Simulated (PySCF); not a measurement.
## Electronic structure of C₃H₁₀N₂Si in real space

```xyz
16

N    -1.1483    1.6090   -0.5102
N    -0.5985    0.3013   -0.5902
Si   -1.7406   -0.9652   -0.3231
C     0.8059    0.2490   -0.3822
C     1.4730   -0.9350    0.2369
C     1.3807    0.3467    1.0094
H    -0.7476    2.1806   -1.2537
H    -0.9021    2.0419    0.3811
H    -1.9650   -1.3026    1.0961
H    -1.2006   -2.1467   -0.9989
H    -2.9692   -0.4571   -0.9131
H     1.3584    0.7702   -1.1658
H     2.4330   -1.2346   -0.1563
H     0.8553   -1.7570    0.5589
H     0.6830    0.3773    1.8335
H     2.2750    0.9311    1.1662
```

Geometry: GFN2-xTB.

These are results of PBE0/def2-SVPD, SCF density, gas phase in PySCF 2.14.0, not measurements.

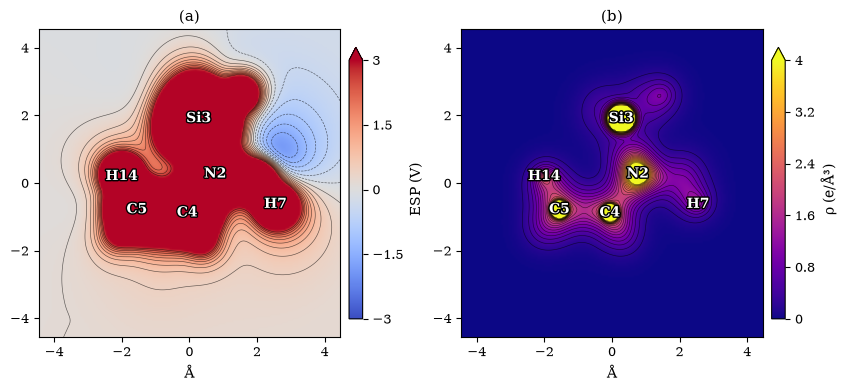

Figure 1. (a) electrostatic potential; (b) electron density on the plane of atoms N2, C4 and C5.

### What do the fields say about this system?

- Atoms in the plane: N, Si, C and H.
- C–N (1.42 Å): the density is about 2 e/Å³ at the midpoint.
- C–C (1.49 Å): the density is about 1.6 e/Å³ at the midpoint.
- Si–N (1.73 Å): the density is about 1.1 e/Å³ at the midpoint.
- C–H (1.08 Å): ρ at the midpoint is about 2 e/Å³.
- In this plane, outside the dense part of the molecule, the potential is most negative (−1.8 V) near N1, which lies off the plane.

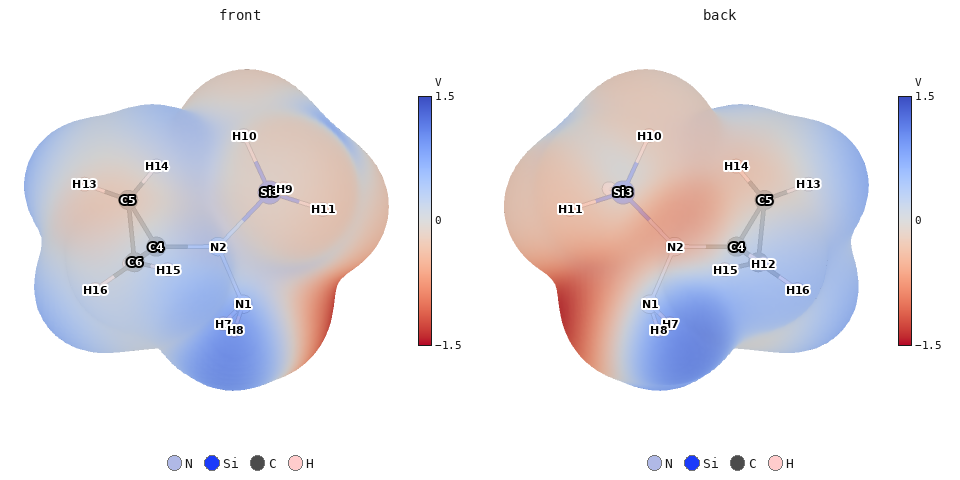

Figure 2. The molecular electrostatic potential painted on the density surface at 0.001 e/bohr³, seen from the front and from behind; red is negative and blue positive.

### Which sites attract a positive test charge, and which a negative one?

A positive charge is drawn to the negative regions and a negative charge to the positive ones. The most negative region (about −1.3 V) lies over N1, the most positive (about +1.1 V) over H7. N1 is a likely acceptor of a hydrogen bond.

Run time: the TDDFT PBE0/def2-SVPD run behind this (16 atoms in its input) took 33 s (wall time) on one thread of Arm Neoverse V1, with a peak memory of 0.83 GiB. The host was shared with other jobs.
